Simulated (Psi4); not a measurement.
**Run report: BSiH₄Cl, interaction calculation (part 1 of 2)**

System: BSiH₄Cl, SMILES [BH].[SiH3]Cl.
Method: B3LYP/def2-TZVPPD, RKS, dispersion D3(BJ) (Psi4 1.11).

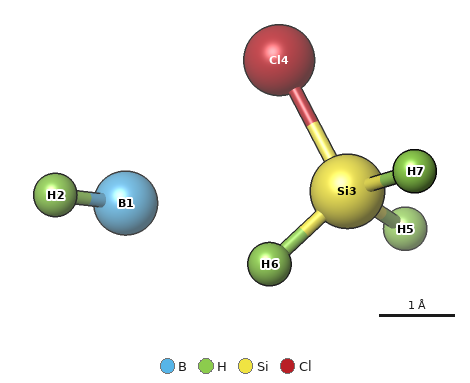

*The input geometry (ball-and-stick view, seen at a tilt; atoms are numbered from 1 in the order of the input).*

Bond lengths as drawn: B–H 1.23 Å, Cl–Si 2.05 Å and H–Si 1.48 Å.

The input (input.inp)
```
memory 1600 mb

molecule {
  0 1
  B      0.000000     0.000000    -0.616200
  H      0.000000     0.000000     0.616200
  --
  0 1
  Si     2.045960     1.449410    -2.391840
  Cl     0.354300     2.495540    -1.881080
  H      1.878180     0.926180    -3.766930
  H      2.217170     0.334450    -1.432650
  H      3.205040     2.368610    -2.327130
  symmetry c1
  no_reorient
  no_com
}

set basis def2-TZVPPD

e_tot = energy('b3lyp-d3bj2b', bsse_type='vmfc')
```

Run as:
```bash
psi4 input.inp input.out -n 1
```

Log
```
Psi4 1.11 release

  //>>>>>>>>>>>>>>>>>>>>>>>>>>>>>>>>>>>//
  //   ManyBody Setup: N-Body Levels 2 //
  //<<<<<<<<<<<<<<<<<<<<<<<<<<<<<<<<<<<//

    Model chemistry "(auto)" (§A):          5
        Number of 1-body computations:      4 (nocp: 2, cp: 2, vmfc_compute: 4)
        Number of 2-body computations:      1 (nocp: 1, cp: 1, vmfc_compute: 1)

    -----------------------------------------------------------------------
                               Psi4 1.11 release

    h
    h
    h

    -----------------------------------------------------------------------

    Memory:     1.5 GiB
    Threads:    1
                ecpint, einsums, f̶o̶r̶t̶e̶, gauxc, gcp, g̶d̶m̶a̶, geometric, g̶p̶u̶_̶d̶f̶c̶c̶,
                i̶n̶t̶e̶g̶r̶a̶t̶o̶r̶x̶x̶, i̶p̶i̶, libefp, m̶d̶i̶, m̶p̶2̶d̶, m̶r̶c̶c̶, ooo,
                o̶p̶e̶n̶f̶e̶r̶m̶i̶o̶n̶p̶s̶i̶4̶, pcmsolver, p̶s̶i̶4̶f̶o̶c̶k̶c̶i̶, p̶s̶i̶x̶a̶s̶,
                p̶y̶e̶i̶n̶s̶u̶m̶s̶, r̶e̶s̶p̶, s̶i̶m̶i̶n̶t̶, s̶n̶s̶m̶p̶2̶,
                v̶2̶r̶d̶m̶_̶c̶a̶s̶s̶c̶f̶

   => Loading Basis Set <=

    Name: DEF2-TZVPPD
    Role: ORBITAL
    Keyword: BASIS

   => B3LYP-D3(BJ): Empirical Dispersion <=

        s6 =       1.000000
        s8 =       1.988900
        a1 =       0.398100
        a2 =       4.421100

         ---------------------------------------------------------
                                   SCF
                              RKS Reference
                        1 Threads,   1525 MiB Core
         ---------------------------------------------------------

  ==> Geometry <==

    Molecular point group: c1
    Full point group: C_inf_v

    Geometry (in Bohr), charge = 0, multiplicity = 1:

       Center              X                  Y                   Z               Mass
    ------------   -----------------  -----------------  -----------------  -----------------
         B            0.000000000000     0.000000000000    -1.164449238507    11.009305360000
         H            0.000000000000     0.000000000000     1.164449238507     1.007825032230

  Running in c1 symmetry.

  Rotational constants: A = ************  B =      3.69447  C =      3.69447 [cm^-1]
  Rotational constants: A = ************  B = 110757.47284  C = 110757.47284 [MHz]
  Nuclear repulsion =    2.146937725860136

  Charge       = 0
  Multiplicity = 1
  Electrons    = 6
  Nalpha       = 3
  Nbeta        = 3

  ==> Algorithm <==

  SCF Algorithm Type is DF.
  DIIS enabled.
  MOM disabled.
  Fractional occupation disabled.
  Guess Type is SAD.
  Energy threshold   = 1.00e-06
  Density threshold  = 1.00e-06
  Integral threshold = 1.00e-12

  ==> Primary Basis <==

  Basis Set: DEF2-TZVPPD
    Blend: DEF2-TZVPPD
    Number of shells: 20
    Number of basis functions: 54
    Number of Cartesian functions: 61
    Spherical Harmonics?: true
    Max angular momentum: 3

  ==> DFT Potential <==

   => LibXC <=

    Version 7.1.2

   => Composite Functional: B3LYP-D3BJ2B <=

    B3LYP-d3bj2b Hyb-GGA Exchange-Correlation Functional

    Deriv               =              1
    GGA                 =           TRUE
    Meta                =          FALSE

    Exchange Hybrid     =           TRUE
    MP2 Hybrid          =          FALSE

   => Exchange Functionals <=

    0.0800   Slater exchange
    0.7200         Becke 88

   => Exact (HF) Exchange <=

    0.2000               HF

   => Correlation Functionals <=

    0.1900   Vosko, Wilk & Nusair (VWN5_RPA)
    0.8100   Lee, Yang & Parr

   => LibXC Density Thresholds  <==

    XC_HYB_GGA_XC_B3LYP:  1.00E-15

   => Molecular Quadrature <=

    Radial Scheme          =       TREUTLER
    Pruning Scheme         =           NONE
    Nuclear Scheme         =       TREUTLER

    Blocking Scheme        =         OCTREE
    BS radius alpha        =              1
    Pruning alpha          =              1
    Radial Points          =             75
    Spherical Points       =            302
    Total Points           =          44591
    Total Blocks           =            410
    Max Points             =            254
    Max Functions          =             54
    Weights Tolerance      =       1.00E-15

   => Loading Basis Set <=

    Name: (DEF2-TZVPPD AUX)
    Role: JKFIT
    Keyword: DF_BASIS_SCF

  ==> Integral Setup <==

  DFHelper Memory: AOs need 0.003 GiB; user supplied 1.049 GiB.
  SCF_SUBTYPE=INCORE selected. In-core MEM_DF algorithm will be used.
  Using in-core AOs.

  ==> MemDFJK: Density-Fitted J/K Matrices <==

    J tasked:                   Yes
    K tasked:                   Yes
    wK tasked:                   No
    Memory [MiB]:              1074
    Algorithm:                 Core
    Schwarz Cutoff:           1E-12
    Mask sparsity (%):       0.0000
    Fitting Condition:        1E-10

   => Auxiliary Basis Set <=

  Basis Set: (DEF2-TZVPPD AUX)
    Blend: DEF2-UNIVERSAL-JKFIT
    Number of shells: 31
    Number of basis functions: 93
    Number of Cartesian functions: 109
    Spherical Harmonics?: true
    Max angular momentum: 4

  Cached 100.0% of DFT collocation blocks in 0.068 [GiB].

  Minimum eigenvalue in the overlap matrix is 1.0245430704E-03.
  Reciprocal condition number of the overlap matrix is 2.0743038595E-04.
    Using symmetric orthogonalization.

  ==> Pre-Iterations <==

  SCF Guess: Superposition of Atomic Densities via on-the-fly atomic UHF (no occupation information).

   -------------------------
    Irrep   Nso     Nmo
   -------------------------
     A         54      54
   -------------------------
    Total      54      54
   -------------------------

  ==> Iterations <==

                           Total Energy        Delta E     RMS |[F,P]|

   @DF-RKS iter SAD:   -24.87658101570936   -2.48766e+01   0.00000e+00
   @DF-RKS iter   1:   -25.28453181224086   -4.07951e-01   2.53986e-03 DIIS/ADIIS
   @DF-RKS iter   2:   -25.29702332015900   -1.24915e-02   1.15196e-03 DIIS/ADIIS
   @DF-RKS iter   3:   -25.30021447673974   -3.19116e-03   1.50103e-04 DIIS/ADIIS
   @DF-RKS iter   4:   -25.30026885133579   -5.43746e-05   1.25450e-05 DIIS
   @DF-RKS iter   5:   -25.30026920519884   -3.53863e-07   1.11422e-06 DIIS
   @DF-RKS iter   6:   -25.30026920792415   -2.72530e-09   5.69565e-08 DIIS
  Energy and wave function converged.

  ==> Post-Iterations <==

   Electrons on quadrature grid:
      Ntotal   =    6.0000001084 ; deviation = 1.084e-07

    Orbital Energies [Eh]
    ---------------------

    Doubly Occupied:

       1A     -6.840403     2A     -0.487724     3A     -0.239886

    Virtual:

       4A     -0.096093     5A     -0.096093     6A      0.011091
       7A      0.077851     8A      0.108902     9A      0.118322
      10A      0.118322    11A      0.126058    12A      0.126058
      13A      0.147286    14A      0.147286    15A      0.195985
      16A      0.243663    17A      0.282889    18A      0.282889
      19A      0.339273    20A      0.471067    21A      0.519963
      22A      0.519963    23A      0.536380    24A      0.536380
      25A      0.739881    26A      0.883443    27A      0.883443
      28A      0.889075    29A      0.997278    30A      1.033461
      31A      1.033461    32A      1.372547    33A      1.680136
      34A      1.680136    35A      1.697225    36A      1.697225
      37A      1.870315    38A      1.870315    39A      1.872301
      40A      1.872301    41A      1.981043    42A      2.018108
      43A      2.018108    44A      2.443357    45A      2.879400
      46A      3.409194    47A      3.409198    48A      3.895441
      49A      3.895441    50A      4.172974    51A      4.172974
      52A      4.279034    53A      4.543017    54A     13.727483

    Final Occupation by Irrep:
              A
    DOCC [     3 ]
    NA   [     3 ]
    NB   [     3 ]

  @DF-RKS Final Energy:   -25.30026920792415

   => Energetics <=

    Nuclear Repulsion Energy =              2.1469377258601359
    One-Electron Energy =                 -37.2438930881562342
    Two-Electron Energy =                  13.2705349695594048
    DFT Exchange-Correlation Energy =      -3.4733378248741444
    Empirical Dispersion Energy =          -0.0005109903133043
    VV10 Nonlocal Energy =                  0.0000000000000000
    Total Energy =                        -25.3002692079241420

Computation Completed

Properties will be evaluated at   0.000000,   0.000000,   0.000000 [a0]

Properties computed using the SCF density matrix

 Multipole Moments:

 ------------------------------------------------------------------------------------
     Multipole            Electronic (a.u.)      Nuclear  (a.u.)        Total (a.u.)
 ------------------------------------------------------------------------------------

 L = 1.  Multiply by 2.5417464519 to convert [e a0] to [Debye]
 Dipole X            :         -0.0000000            0.0000000           -0.0000000
 Dipole Y            :         -0.0000000            0.0000000           -0.0000000
 Dipole Z            :          5.2756537           -4.6577970            0.6178567
 Magnitude           :                                                    0.6178567

 ------------------------------------------------------------------------------------

	total time  =          2 seconds =       0.03 minutes

    Psi4 run time: 0:00:02.34

    -----------------------------------------------------------------------
                               Psi4 1.11 release

    h
    h
    h

    -----------------------------------------------------------------------

    Memory:     1.5 GiB
    Threads:    1
                ecpint, einsums, f̶o̶r̶t̶e̶, gauxc, gcp, g̶d̶m̶a̶, geometric, g̶p̶u̶_̶d̶f̶c̶c̶,
                i̶n̶t̶e̶g̶r̶a̶t̶o̶r̶x̶x̶, i̶p̶i̶, libefp, m̶d̶i̶, m̶p̶2̶d̶, m̶r̶c̶c̶, ooo,
                o̶p̶e̶n̶f̶e̶r̶m̶i̶o̶n̶p̶s̶i̶4̶, pcmsolver, p̶s̶i̶4̶f̶o̶c̶k̶c̶i̶, p̶s̶i̶x̶a̶s̶,
                p̶y̶e̶i̶n̶s̶u̶m̶s̶, r̶e̶s̶p̶, s̶i̶m̶i̶n̶t̶, s̶n̶s̶m̶p̶2̶,
                v̶2̶r̶d̶m̶_̶c̶a̶s̶s̶c̶f̶

  ==> Geometry <==

    Molecular point group: c1
    Full point group: C1

    Geometry (in Bohr), charge = 0, multiplicity = 1:

       Center              X                  Y                   Z               Mass
    ------------   -----------------  -----------------  -----------------  -----------------
         SI           3.866304063642     2.738987943500    -4.519922535915    27.976926534650
         CL           0.669529966250     4.715887135125    -3.554726020076    34.968852682000
         H            3.549245814312     1.750226542877    -7.118466033771     1.007825032230
         H            4.189844073581     0.632018902659    -2.707316133637     1.007825032230
         H            6.056647821137     4.476024198021    -4.397638358337     1.007825032230

  Running in c1 symmetry.

  Rotational constants: A =      0.22713  B =      0.02562  C =      0.02321 [cm^-1]
  Rotational constants: A =   6809.25099  B =    768.14630  C =    695.94251 [MHz]
  Nuclear repulsion =   86.337274001919496

  Charge       = 0
  Multiplicity = 1
  Electrons    = 34
  Nalpha       = 17
  Nbeta        = 17

  ==> Primary Basis <==

  Basis Set: DEF2-TZVPPD
    Blend: DEF2-TZVPPD
    Number of shells: 54
    Number of basis functions: 150
    Number of Cartesian functions: 167
    Spherical Harmonics?: true
    Max angular momentum: 3

   => Molecular Quadrature <=

    Radial Scheme          =       TREUTLER
    Pruning Scheme         =           NONE
    Nuclear Scheme         =       TREUTLER

    Blocking Scheme        =         OCTREE
    BS radius alpha        =              1
    Pruning alpha          =              1
    Radial Points          =             75
    Spherical Points       =            302
    Total Points           =         109909
    Total Blocks           =            885
    Max Points             =            256
    Max Functions          =            150
    Weights Tolerance      =       1.00E-15

  ==> Integral Setup <==

  DFHelper Memory: AOs need 0.057 GiB; user supplied 0.725 GiB.
  SCF_SUBTYPE=INCORE selected. In-core MEM_DF algorithm will be used.
  Using in-core AOs.

  ==> MemDFJK: Density-Fitted J/K Matrices <==

    J tasked:                   Yes
    K tasked:                   Yes
    wK tasked:                   No
    Memory [MiB]:               742
    Algorithm:                 Core
    Schwarz Cutoff:           1E-12
    Mask sparsity (%):       1.3067
    Fitting Condition:        1E-10

   => Auxiliary Basis Set <=

  Basis Set: (DEF2-TZVPPD AUX)
    Blend: DEF2-UNIVERSAL-JKFIT
    Number of shells: 94
    Number of basis functions: 310
    Number of Cartesian functions: 370
    Spherical Harmonics?: true
    Max angular momentum: 4

  Cached 100.0% of DFT collocation blocks in 0.393 [GiB].

  Minimum eigenvalue in the overlap matrix is 2.1571387284E-04.
  Reciprocal condition number of the overlap matrix is 2.9140786897E-05.
    Using symmetric orthogonalization.

  ==> Pre-Iterations <==

  SCF Guess: Superposition of Atomic Densities via on-the-fly atomic UHF (no occupation information).

   -------------------------
    Irrep   Nso     Nmo
   -------------------------
     A        150     150
   -------------------------
    Total     150     150
   -------------------------

  ==> Iterations <==

                           Total Energy        Delta E     RMS |[F,P]|

   @DF-RKS iter SAD:  -751.31471735596460   -7.51315e+02   0.00000e+00
   @DF-RKS iter   1:  -751.55172677865585   -2.37009e-01   2.75176e-03 DIIS/ADIIS
   @DF-RKS iter   2:  -751.57335645264925   -2.16297e-02   2.00178e-03 DIIS/ADIIS
   @DF-RKS iter   3:  -751.60383079795622   -3.04743e-02   2.86423e-04 DIIS/ADIIS
   @DF-RKS iter   4:  -751.60464887952128   -8.18082e-04   4.07281e-05 DIIS
   @DF-RKS iter   5:  -751.60466092062768   -1.20411e-05   1.66545e-05 DIIS
   @DF-RKS iter   6:  -751.60466434725060   -3.42662e-06   3.18546e-06 DIIS
   @DF-RKS iter   7:  -751.60466442756706   -8.03165e-08   3.32608e-07 DIIS
  Energy and wave function converged.

  ==> Post-Iterations <==

   Electrons on quadrature grid:
      Ntotal   =   34.0000008209 ; deviation = 8.209e-07

    Final Occupation by Irrep:
              A
    DOCC [    17 ]
    NA   [    17 ]
    NB   [    17 ]

  @DF-RKS Final Energy:  -751.60466442756706

   => Energetics <=

    Nuclear Repulsion Energy =             86.3372740019194964
    One-Electron Energy =               -1210.4163951472446570
    Two-Electron Energy =                 413.0375343264290677
    DFT Exchange-Correlation Energy =     -40.5575010726158283
    Empirical Dispersion Energy =          -0.0055765360550454
    VV10 Nonlocal Energy =                  0.0000000000000000
    Total Energy =                       -751.6046644275670587

Computation Completed

Properties will be evaluated at   0.000000,   0.000000,   0.000000 [a0]

Properties computed using the SCF density matrix

 Multipole Moments:

 ------------------------------------------------------------------------------------
     Multipole            Electronic (a.u.)      Nuclear  (a.u.)        Total (a.u.)
 ------------------------------------------------------------------------------------

 L = 1.  Multiply by 2.5417464519 to convert [e a0] to [Debye]
 Dipole X            :        -78.8920273           79.3060040            0.4139767
 Dipole Y            :       -125.6301531          125.3741821           -0.2559710
 Dipole Z            :        137.8077757         -137.9326784           -0.1249027
 Magnitude           :                                                    0.5024923

 ------------------------------------------------------------------------------------

	total time  =          9 seconds =       0.15 minutes

    Psi4 run time: 0:00:08.50

    -----------------------------------------------------------------------
                               Psi4 1.11 release

    h
    h
    h

    -----------------------------------------------------------------------

    Memory:     1.5 GiB
    Threads:    1
                ecpint, einsums, f̶o̶r̶t̶e̶, gauxc, gcp, g̶d̶m̶a̶, geometric, g̶p̶u̶_̶d̶f̶c̶c̶,
                i̶n̶t̶e̶g̶r̶a̶t̶o̶r̶x̶x̶, i̶p̶i̶, libefp, m̶d̶i̶, m̶p̶2̶d̶, m̶r̶c̶c̶, ooo,
                o̶p̶e̶n̶f̶e̶r̶m̶i̶o̶n̶p̶s̶i̶4̶, pcmsolver, p̶s̶i̶4̶f̶o̶c̶k̶c̶i̶, p̶s̶i̶x̶a̶s̶,
                p̶y̶e̶i̶n̶s̶u̶m̶s̶, r̶e̶s̶p̶, s̶i̶m̶i̶n̶t̶, s̶n̶s̶m̶p̶2̶,
                v̶2̶r̶d̶m̶_̶c̶a̶s̶s̶c̶f̶

  ==> Geometry <==

    Molecular point group: c1
    Full point group: C1

    Geometry (in Bohr), charge = 0, multiplicity = 1:
```

The Psi4 run behind this (7 atoms in its input) took 58 s of wall time on one thread of AMD EPYC 7R43 (Zen 3). The host was shared with other jobs.
